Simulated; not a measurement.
Si$_{2}$NH$_{6}$Cl: molecular dynamics (part 1 of 5)

System: Si$_{2}$NH$_{6}$Cl.
Method: RKS PBE0/6-31G*.

It belongs to a series of runs on one base structure; here: dynamics from the highest image of the converged band. Figures and captions count atoms from 1; the log counts them from 0 in places.

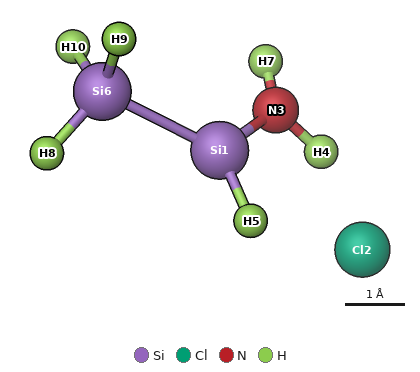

Fig. 1: The input geometry (ball-and-stick view, seen at a tilt; atoms are numbered from 1 in the order of the input).

Results in brief

```json
{"quantity": "outcome", "value": "finished"}
{"quantity": "mean temperature over the second half", "value": "151 K"}
{"quantity": "trajectory", "value": "200 steps, 100 fs"}
{"quantity": "ensemble", "value": "nve"}
{"quantity": "temperature in the input", "value": "300.0 K"}
{"quantity": "time step", "value": "0.5 fs"}
{"quantity": "potential energy (last step)", "value": "−29850.4152 eV"}
{"quantity": "mean-field energy (last step)", "value": "−29850.4152 eV"}
{"quantity": "largest force (length of the vector) (last step)", "value": "1.268 eV/Å"}
{"quantity": "hardware", "value": "2 threads of Arm Neoverse V1, 24 GiB of memory available, shared host"}
{"quantity": "wall time", "value": "7.6 min (CPU time 15 min)"}
{"quantity": "peak memory", "value": "0.17 GiB"}
```

Notes

So short a trajectory is not equilibrated.

Input
```yaml
crystal:
  periodic: [false, false, false]
  atoms:
    - { symbol: Si, position_ang: [0.371246, 0.328966, 0.195304] }
    - { symbol: Cl, position_ang: [2.543229, 2.054501, -1.689558] }
    - { symbol: "N", position_ang: [-0.016657, 0.85444, -1.309665] }
    - { symbol: H, position_ang: [0.813394, 1.458847, -1.719495] }
    - { symbol: H, position_ang: [1.496458, 1.01999, 0.848351] }
    - { symbol: Si, position_ang: [-0.918417, -1.32318, 1.239433] }
    - { symbol: H, position_ang: [-0.758707, 0.524622, -1.915159] }
    - { symbol: H, position_ang: [-0.035827, -2.104846, 2.142123] }
    - { symbol: H, position_ang: [-1.976655, -0.62932, 2.019654] }
    - { symbol: H, position_ang: [-1.518167, -2.184023, 0.18891] }
basis:
  gaussian: { orbitals: "6-31G*" }
hamiltonian:
  xc: pbe0
md:
  timestep: 0.5
  n_steps: 200
  ensemble: nve
  temperature: 300.0
  initial_velocities: maxwell_boltzmann
  seed: 4955
```

Launch command:
```bash
dft run input.yaml --threads 2 --pin off --max-ram 3072MiB --backend cpu --events-out ev --progress --plain --runs-dir out
```

Log
```
Engine: dft, aarch64-unknown-linux-gnu
Functional definition: PBE0
  parameter a = 0.25
  parameter kappa = 0.804
  parameter beta = 0.06672455060314922
  exchange = (1 - a)*pbe_x(kappa = kappa, mu = beta*pi^2/3) + a*exact_x
  correlation = pbe_c(beta = beta)
895 factors; integrals over basis functions are off by at most 5.0e-4 eV
mean field evaluation 1: about -29844.7459 eV, gradient 5.1e1 eV
mean field evaluation 2: about -29823.1393 eV, gradient 9.8e1 eV
mean field evaluation 4: about -29850.4951 eV, gradient 4.7e0 eV
mean field evaluation 8: about -29850.5769 eV, gradient 4.8e-2 eV
mean field evaluation 16: about -29850.5770 eV, gradient 1.8e-5 eV
mean field -29850.57696235 eV, -1096.9884699186 hartree, gradient 1.8e-5 eV, S^2 0.000000; 0 other end points of the search recorded, 0 dependent functions left out
the calculation of the forces begins
reference -29850.57699381 eV, -1096.9884710748 hartree; 29, 29 occupied and 55, 55 virtual orbitals, 895 factors
md step     0: t =     0.00 fs  T =   300.0 K  F+E_penalty+E_count = -29850.57696235 eV  E_kin = 0.310224 eV  conserved = -29850.26673835 eV  (28 SCF iters)
these checks for a lower state are left out or cut short: starts, cluster_reference, orbital_swaps, neighbouring_geometries, increment
895 factors; integrals over basis functions are off by at most 5.0e-4 eV
mean field -29850.57364243 eV, -1096.9883479139 hartree, gradient 1.7e-5 eV, S^2 0.000000; 0 other end points of the search recorded, 0 dependent functions left out
the calculation of the forces begins
reference -29850.57367387 eV, -1096.9883490691 hartree; 29, 29 occupied and 55, 55 virtual orbitals, 895 factors
md step     1: t =     0.50 fs  T =   296.8 K  F+E_penalty+E_count = -29850.57364243 eV  E_kin = 0.306942 eV  conserved = -29850.26670057 eV  (31 SCF iters)
[... from here on the SCF iterations and repeated set-up lines of each step are left out, up to the last step ...]
md step     2: t =     1.00 fs  T =   287.8 K  F+E_penalty+E_count = -29850.56423991 eV  E_kin = 0.297630 eV  conserved = -29850.26660964 eV  (31 SCF iters)
md step     3: t =     1.50 fs  T =   274.3 K  F+E_penalty+E_count = -29850.55016138 eV  E_kin = 0.283668 eV  conserved = -29850.26649334 eV  (25 SCF iters)
md step     4: t =     2.00 fs  T =   258.0 K  F+E_penalty+E_count = -29850.53321711 eV  E_kin = 0.266831 eV  conserved = -29850.26638586 eV  (25 SCF iters)
md step     5: t =     2.50 fs  T =   240.6 K  F+E_penalty+E_count = -29850.51509261 eV  E_kin = 0.248780 eV  conserved = -29850.26631279 eV  (25 SCF iters)
md step     6: t =     3.00 fs  T =   223.1 K  F+E_penalty+E_count = -29850.49694993 eV  E_kin = 0.230669 eV  conserved = -29850.26628060 eV  (25 SCF iters)
md step     7: t =     3.50 fs  T =   206.0 K  F+E_penalty+E_count = -29850.47932211 eV  E_kin = 0.213045 eV  conserved = -29850.26627721 eV  (25 SCF iters)
md step     8: t =     4.00 fs  T =   189.6 K  F+E_penalty+E_count = -29850.46229622 eV  E_kin = 0.196015 eV  conserved = -29850.26628118 eV  (27 SCF iters)
md step     9: t =     4.50 fs  T =   173.6 K  F+E_penalty+E_count = -29850.44583066 eV  E_kin = 0.179554 eV  conserved = -29850.26627657 eV  (26 SCF iters)
md step    10: t =     5.00 fs  T =   158.3 K  F+E_penalty+E_count = -29850.43000281 eV  E_kin = 0.163743 eV  conserved = -29850.26625974 eV  (25 SCF iters)
md step    11: t =     5.50 fs  T =   143.9 K  F+E_penalty+E_count = -29850.41507419 eV  E_kin = 0.148837 eV  conserved = -29850.26623769 eV  (25 SCF iters)
md step    12: t =     6.00 fs  T =   130.7 K  F+E_penalty+E_count = -29850.40138540 eV  E_kin = 0.135163 eV  conserved = -29850.26622279 eV  (25 SCF iters)
md step    13: t =     6.50 fs  T =   118.9 K  F+E_penalty+E_count = -29850.38917118 eV  E_kin = 0.122947 eV  conserved = -29850.26622454 eV  (25 SCF iters)
md step    14: t =     7.00 fs  T =   108.5 K  F+E_penalty+E_count = -29850.37841255 eV  E_kin = 0.112168 eV  conserved = -29850.26624505 eV  (25 SCF iters)
md step    15: t =     7.50 fs  T =    99.1 K  F+E_penalty+E_count = -29850.36880497 eV  E_kin = 0.102528 eV  conserved = -29850.26627685 eV  (25 SCF iters)
md step    16: t =     8.00 fs  T =    90.5 K  F+E_penalty+E_count = -29850.35987585 eV  E_kin = 0.093571 eV  conserved = -29850.26630462 eV  (26 SCF iters)
md step    17: t =     8.50 fs  T =    82.1 K  F+E_penalty+E_count = -29850.35122698 eV  E_kin = 0.084918 eV  conserved = -29850.26630935 eV  (26 SCF iters)
md step    18: t =     9.00 fs  T =    74.0 K  F+E_penalty+E_count = -29850.34282824 eV  E_kin = 0.076552 eV  conserved = -29850.26627614 eV  (26 SCF iters)
md step    19: t =     9.50 fs  T =    66.8 K  F+E_penalty+E_count = -29850.33524278 eV  E_kin = 0.069040 eV  conserved = -29850.26620280 eV  (26 SCF iters)
md step    20: t =    10.00 fs  T =    61.5 K  F+E_penalty+E_count = -29850.32965165 eV  E_kin = 0.063546 eV  conserved = -29850.26610561 eV  (25 SCF iters)
md step    21: t =    10.50 fs  T =    59.5 K  F+E_penalty+E_count = -29850.32759296 eV  E_kin = 0.061576 eV  conserved = -29850.26601723 eV  (27 SCF iters)
md step    22: t =    11.00 fs  T =    62.4 K  F+E_penalty+E_count = -29850.33045144 eV  E_kin = 0.064477 eV  conserved = -29850.26597434 eV  (25 SCF iters)
md step    23: t =    11.50 fs  T =    70.5 K  F+E_penalty+E_count = -29850.33888693 eV  E_kin = 0.072885 eV  conserved = -29850.26600169 eV  (25 SCF iters)
md step    24: t =    12.00 fs  T =    83.5 K  F+E_penalty+E_count = -29850.35246355 eV  E_kin = 0.086366 eV  conserved = -29850.26609727 eV  (25 SCF iters)
md step    25: t =    12.50 fs  T =   100.0 K  F+E_penalty+E_count = -29850.36968043 eV  E_kin = 0.103447 eV  conserved = -29850.26623366 eV  (25 SCF iters)
md step    26: t =    13.00 fs  T =   118.0 K  F+E_penalty+E_count = -29850.38839351 eV  E_kin = 0.122022 eV  conserved = -29850.26637105 eV  (25 SCF iters)
md step    27: t =    13.50 fs  T =   135.3 K  F+E_penalty+E_count = -29850.40642645 eV  E_kin = 0.139952 eV  conserved = -29850.26647470 eV  (25 SCF iters)
md step    28: t =    14.00 fs  T =   150.4 K  F+E_penalty+E_count = -29850.42210608 eV  E_kin = 0.155577 eV  conserved = -29850.26652934 eV  (25 SCF iters)
md step    29: t =    14.50 fs  T =   162.5 K  F+E_penalty+E_count = -29850.43453073 eV  E_kin = 0.167995 eV  conserved = -29850.26653594 eV  (25 SCF iters)
md step    30: t =    15.00 fs  T =   171.2 K  F+E_penalty+E_count = -29850.44355436 eV  E_kin = 0.177045 eV  conserved = -29850.26650921 eV  (25 SCF iters)
md step    31: t =    15.50 fs  T =   177.1 K  F+E_penalty+E_count = -29850.44955944 eV  E_kin = 0.183090 eV  conserved = -29850.26646918 eV  (26 SCF iters)
md step    32: t =    16.00 fs  T =   180.6 K  F+E_penalty+E_count = -29850.45315022 eV  E_kin = 0.186718 eV  conserved = -29850.26643264 eV  (26 SCF iters)
md step    33: t =    16.50 fs  T =   182.3 K  F+E_penalty+E_count = -29850.45488758 eV  E_kin = 0.188479 eV  conserved = -29850.26640897 eV  (26 SCF iters)
md step    34: t =    17.00 fs  T =   182.5 K  F+E_penalty+E_count = -29850.45514075 eV  E_kin = 0.188742 eV  conserved = -29850.26639827 eV  (26 SCF iters)
md step    35: t =    17.50 fs  T =   181.5 K  F+E_penalty+E_count = -29850.45408594 eV  E_kin = 0.187693 eV  conserved = -29850.26639282 eV  (26 SCF iters)
md step    36: t =    18.00 fs  T =   179.3 K  F+E_penalty+E_count = -29850.45182715 eV  E_kin = 0.185446 eV  conserved = -29850.26638066 eV  (26 SCF iters)
md step    37: t =    18.50 fs  T =   176.2 K  F+E_penalty+E_count = -29850.44857009 eV  E_kin = 0.182215 eV  conserved = -29850.26635480 eV  (26 SCF iters)
md step    38: t =    19.00 fs  T =   172.5 K  F+E_penalty+E_count = -29850.44473388 eV  E_kin = 0.178417 eV  conserved = -29850.26631697 eV  (26 SCF iters)
md step    39: t =    19.50 fs  T =   168.9 K  F+E_penalty+E_count = -29850.44091330 eV  E_kin = 0.174632 eV  conserved = -29850.26628104 eV  (27 SCF iters)
md step    40: t =    20.00 fs  T =   165.7 K  F+E_penalty+E_count = -29850.43766109 eV  E_kin = 0.171394 eV  conserved = -29850.26626697 eV  (26 SCF iters)
md step    41: t =    20.50 fs  T =   163.3 K  F+E_penalty+E_count = -29850.43518360 eV  E_kin = 0.168894 eV  conserved = -29850.26628918 eV  (27 SCF iters)
md step    42: t =    21.00 fs  T =   161.3 K  F+E_penalty+E_count = -29850.43312597 eV  E_kin = 0.166780 eV  conserved = -29850.26634607 eV  (28 SCF iters)
md step    43: t =    21.50 fs  T =   158.8 K  F+E_penalty+E_count = -29850.43060361 eV  E_kin = 0.164186 eV  conserved = -29850.26641787 eV  (27 SCF iters)
md step    44: t =    22.00 fs  T =   154.8 K  F+E_penalty+E_count = -29850.42650627 eV  E_kin = 0.160030 eV  conserved = -29850.26647587 eV  (27 SCF iters)
md step    45: t =    22.50 fs  T =   148.4 K  F+E_penalty+E_count = -29850.41994281 eV  E_kin = 0.153448 eV  conserved = -29850.26649526 eV  (27 SCF iters)
md step    46: t =    23.00 fs  T =   139.4 K  F+E_penalty+E_count = -29850.41062765 eV  E_kin = 0.144163 eV  conserved = -29850.26646511 eV  (27 SCF iters)
md step    47: t =    23.50 fs  T =   128.3 K  F+E_penalty+E_count = -29850.39905487 eV  E_kin = 0.132664 eV  conserved = -29850.26639049 eV  (27 SCF iters)
md step    48: t =    24.00 fs  T =   116.2 K  F+E_penalty+E_count = -29850.38641807 eV  E_kin = 0.120129 eV  conserved = -29850.26628927 eV  (27 SCF iters)
md step    49: t =    24.50 fs  T =   104.6 K  F+E_penalty+E_count = -29850.37432784 eV  E_kin = 0.108142 eV  conserved = -29850.26618590 eV  (27 SCF iters)
md step    50: t =    25.00 fs  T =    95.1 K  F+E_penalty+E_count = -29850.36442666 eV  E_kin = 0.098322 eV  conserved = -29850.26610436 eV  (27 SCF iters)
md step    51: t =    25.50 fs  T =    88.9 K  F+E_penalty+E_count = -29850.35800988 eV  E_kin = 0.091948 eV  conserved = -29850.26606184 eV  (26 SCF iters)
md step    52: t =    26.00 fs  T =    86.7 K  F+E_penalty+E_count = -29850.35575048 eV  E_kin = 0.089685 eV  conserved = -29850.26606520 eV  (26 SCF iters)
md step    53: t =    26.50 fs  T =    88.5 K  F+E_penalty+E_count = -29850.35759708 eV  E_kin = 0.091489 eV  conserved = -29850.26610817 eV  (26 SCF iters)
md step    54: t =    27.00 fs  T =    93.5 K  F+E_penalty+E_count = -29850.36287818 eV  E_kin = 0.096705 eV  conserved = -29850.26617290 eV  (26 SCF iters)
md step    55: t =    27.50 fs  T =   100.9 K  F+E_penalty+E_count = -29850.37057925 eV  E_kin = 0.104342 eV  conserved = -29850.26623732 eV  (26 SCF iters)
md step    56: t =    28.00 fs  T =   109.7 K  F+E_penalty+E_count = -29850.37968425 eV  E_kin = 0.113399 eV  conserved = -29850.26628527 eV  (27 SCF iters)
md step    57: t =    28.50 fs  T =   119.1 K  F+E_penalty+E_count = -29850.38943019 eV  E_kin = 0.123119 eV  conserved = -29850.26631128 eV  (27 SCF iters)
md step    58: t =    29.00 fs  T =   128.7 K  F+E_penalty+E_count = -29850.39937170 eV  E_kin = 0.133046 eV  conserved = -29850.26632550 eV  (27 SCF iters)
md step    59: t =    29.50 fs  T =   138.2 K  F+E_penalty+E_count = -29850.40924044 eV  E_kin = 0.142899 eV  conserved = -29850.26634180 eV  (27 SCF iters)
md step    60: t =    30.00 fs  T =   147.4 K  F+E_penalty+E_count = -29850.41874254 eV  E_kin = 0.152376 eV  conserved = -29850.26636683 eV  (27 SCF iters)
md step    61: t =    30.50 fs  T =   155.8 K  F+E_penalty+E_count = -29850.42746421 eV  E_kin = 0.161070 eV  conserved = -29850.26639404 eV  (27 SCF iters)
md step    62: t =    31.00 fs  T =   163.0 K  F+E_penalty+E_count = -29850.43497375 eV  E_kin = 0.168566 eV  conserved = -29850.26640800 eV  (27 SCF iters)
md step    63: t =    31.50 fs  T =   168.9 K  F+E_penalty+E_count = -29850.44105300 eV  E_kin = 0.174657 eV  conserved = -29850.26639596 eV  (29 SCF iters)
md step    64: t =    32.00 fs  T =   173.6 K  F+E_penalty+E_count = -29850.44589180 eV  E_kin = 0.179535 eV  conserved = -29850.26635654 eV  (27 SCF iters)
md step    65: t =    32.50 fs  T =   177.7 K  F+E_penalty+E_count = -29850.45010856 eV  E_kin = 0.183807 eV  conserved = -29850.26630147 eV  (27 SCF iters)
md step    66: t =    33.00 fs  T =   182.1 K  F+E_penalty+E_count = -29850.45456759 eV  E_kin = 0.188317 eV  conserved = -29850.26625075 eV  (27 SCF iters)
md step    67: t =    33.50 fs  T =   187.5 K  F+E_penalty+E_count = -29850.46006732 eV  E_kin = 0.193843 eV  conserved = -29850.26622451 eV  (27 SCF iters)
md step    68: t =    34.00 fs  T =   194.2 K  F+E_penalty+E_count = -29850.46702171 eV  E_kin = 0.200785 eV  conserved = -29850.26623654 eV  (27 SCF iters)
md step    69: t =    34.50 fs  T =   202.1 K  F+E_penalty+E_count = -29850.47524312 eV  E_kin = 0.208953 eV  conserved = -29850.26628994 eV  (26 SCF iters)
md step    70: t =    35.00 fs  T =   210.4 K  F+E_penalty+E_count = -29850.48389648 eV  E_kin = 0.217522 eV  conserved = -29850.26637480 eV  (26 SCF iters)
md step    71: t =    35.50 fs  T =   217.8 K  F+E_penalty+E_count = -29850.49165158 eV  E_kin = 0.225180 eV  conserved = -29850.26647153 eV  (26 SCF iters)
md step    72: t =    36.00 fs  T =   222.9 K  F+E_penalty+E_count = -29850.49700135 eV  E_kin = 0.230448 eV  conserved = -29850.26655378 eV  (26 SCF iters)
md step    73: t =    36.50 fs  T =   224.4 K  F+E_penalty+E_count = -29850.49867505 eV  E_kin = 0.232077 eV  conserved = -29850.26659764 eV  (26 SCF iters)
md step    74: t =    37.00 fs  T =   221.9 K  F+E_penalty+E_count = -29850.49601347 eV  E_kin = 0.229424 eV  conserved = -29850.26658992 eV  (26 SCF iters)
md step    75: t =    37.50 fs  T =   215.3 K  F+E_penalty+E_count = -29850.48916419 eV  E_kin = 0.222628 eV  conserved = -29850.26653575 eV  (26 SCF iters)
md step    76: t =    38.00 fs  T =   205.5 K  F+E_penalty+E_count = -29850.47899631 eV  E_kin = 0.212540 eV  conserved = -29850.26645675 eV  (25 SCF iters)
md step    77: t =    38.50 fs  T =   193.8 K  F+E_penalty+E_count = -29850.46676323 eV  E_kin = 0.200383 eV  conserved = -29850.26638019 eV  (25 SCF iters)
md step    78: t =    39.00 fs  T =   181.2 K  F+E_penalty+E_count = -29850.45368060 eV  E_kin = 0.187356 eV  conserved = -29850.26632475 eV  (25 SCF iters)
md step    79: t =    39.50 fs  T =   168.6 K  F+E_penalty+E_count = -29850.44063719 eV  E_kin = 0.174345 eV  conserved = -29850.26629258 eV  (25 SCF iters)
md step    80: t =    40.00 fs  T =   156.6 K  F+E_penalty+E_count = -29850.42815871 eV  E_kin = 0.161886 eV  conserved = -29850.26627238 eV  (25 SCF iters)
md step    81: t =    40.50 fs  T =   145.4 K  F+E_penalty+E_count = -29850.41657176 eV  E_kin = 0.150320 eV  conserved = -29850.26625179 eV  (25 SCF iters)
md step    82: t =    41.00 fs  T =   135.4 K  F+E_penalty+E_count = -29850.40619466 eV  E_kin = 0.139968 eV  conserved = -29850.26622643 eV  (25 SCF iters)
md step    83: t =    41.50 fs  T =   126.9 K  F+E_penalty+E_count = -29850.39741204 eV  E_kin = 0.131211 eV  conserved = -29850.26620148 eV  (25 SCF iters)
md step    84: t =    42.00 fs  T =   120.3 K  F+E_penalty+E_count = -29850.39060275 eV  E_kin = 0.124416 eV  conserved = -29850.26618663 eV  (25 SCF iters)
md step    85: t =    42.50 fs  T =   115.9 K  F+E_penalty+E_count = -29850.38599152 eV  E_kin = 0.119802 eV  conserved = -29850.26618956 eV  (25 SCF iters)
md step    86: t =    43.00 fs  T =   113.4 K  F+E_penalty+E_count = -29850.38352357 eV  E_kin = 0.117310 eV  conserved = -29850.26621315 eV  (27 SCF iters)
md step    87: t =    43.50 fs  T =   112.7 K  F+E_penalty+E_count = -29850.38282381 eV  E_kin = 0.116572 eV  conserved = -29850.26625148 eV  (24 SCF iters)
md step    88: t =    44.00 fs  T =   113.1 K  F+E_penalty+E_count = -29850.38327254 eV  E_kin = 0.116978 eV  conserved = -29850.26629456 eV  (25 SCF iters)
md step    89: t =    44.50 fs  T =   114.0 K  F+E_penalty+E_count = -29850.38417201 eV  E_kin = 0.117844 eV  conserved = -29850.26632791 eV  (25 SCF iters)
md step    90: t =    45.00 fs  T =   114.7 K  F+E_penalty+E_count = -29850.38497795 eV  E_kin = 0.118641 eV  conserved = -29850.26633707 eV  (25 SCF iters)
md step    91: t =    45.50 fs  T =   115.3 K  F+E_penalty+E_count = -29850.38553141 eV  E_kin = 0.119219 eV  conserved = -29850.26631259 eV  (25 SCF iters)
md step    92: t =    46.00 fs  T =   116.0 K  F+E_penalty+E_count = -29850.38620590 eV  E_kin = 0.119950 eV  conserved = -29850.26625620 eV  (25 SCF iters)
md step    93: t =    46.50 fs  T =   117.7 K  F+E_penalty+E_count = -29850.38787456 eV  E_kin = 0.121690 eV  conserved = -29850.26618459 eV  (25 SCF iters)
md step    94: t =    47.00 fs  T =   121.4 K  F+E_penalty+E_count = -29850.39164659 eV  E_kin = 0.125521 eV  conserved = -29850.26612540 eV  (25 SCF iters)
md step    95: t =    47.50 fs  T =   128.0 K  F+E_penalty+E_count = -29850.39843447 eV  E_kin = 0.132328 eV  conserved = -29850.26610660 eV  (26 SCF iters)
md step    96: t =    48.00 fs  T =   137.7 K  F+E_penalty+E_count = -29850.40852778 eV  E_kin = 0.142387 eV  conserved = -29850.26614088 eV  (26 SCF iters)
md step    97: t =    48.50 fs  T =   150.1 K  F+E_penalty+E_count = -29850.42139423 eV  E_kin = 0.155174 eV  conserved = -29850.26621976 eV  (26 SCF iters)
md step    98: t =    49.00 fs  T =   163.9 K  F+E_penalty+E_count = -29850.43581188 eV  E_kin = 0.169495 eV  conserved = -29850.26631702 eV  (26 SCF iters)
md step    99: t =    49.50 fs  T =   177.8 K  F+E_penalty+E_count = -29850.45026303 eV  E_kin = 0.183858 eV  conserved = -29850.26640477 eV  (26 SCF iters)
md step   100: t =    50.00 fs  T =   190.4 K  F+E_penalty+E_count = -29850.46337332 eV  E_kin = 0.196909 eV  conserved = -29850.26646412 eV  (31 SCF iters)
md step   101: t =    50.50 fs  T =   200.9 K  F+E_penalty+E_count = -29850.47420665 eV  E_kin = 0.207715 eV  conserved = -29850.26649157 eV  (31 SCF iters)
md step   102: t =    51.00 fs  T =   208.7 K  F+E_penalty+E_count = -29850.48232907 eV  E_kin = 0.215834 eV  conserved = -29850.26649488 eV  (31 SCF iters)
md step   103: t =    51.50 fs  T =   213.9 K  F+E_penalty+E_count = -29850.48769072 eV  E_kin = 0.221204 eV  conserved = -29850.26648680 eV  (31 SCF iters)
md step   104: t =    52.00 fs  T =   216.6 K  F+E_penalty+E_count = -29850.49043028 eV  E_kin = 0.223952 eV  conserved = -29850.26647783 eV  (31 SCF iters)
md step   105: t =    52.50 fs  T =   216.8 K  F+E_penalty+E_count = -29850.49070577 eV  E_kin = 0.224233 eV  conserved = -29850.26647264 eV  (31 SCF iters)
md step   106: t =    53.00 fs  T =   214.8 K  F+E_penalty+E_count = -29850.48861203 eV  E_kin = 0.222142 eV  conserved = -29850.26647014 eV  (28 SCF iters)
md step   107: t =    53.50 fs  T =   210.6 K  F+E_penalty+E_count = -29850.48419648 eV  E_kin = 0.217732 eV  conserved = -29850.26646429 eV  (31 SCF iters)
md step   108: t =    54.00 fs  T =   204.1 K  F+E_penalty+E_count = -29850.47755336 eV  E_kin = 0.211106 eV  conserved = -29850.26644736 eV  (31 SCF iters)
```
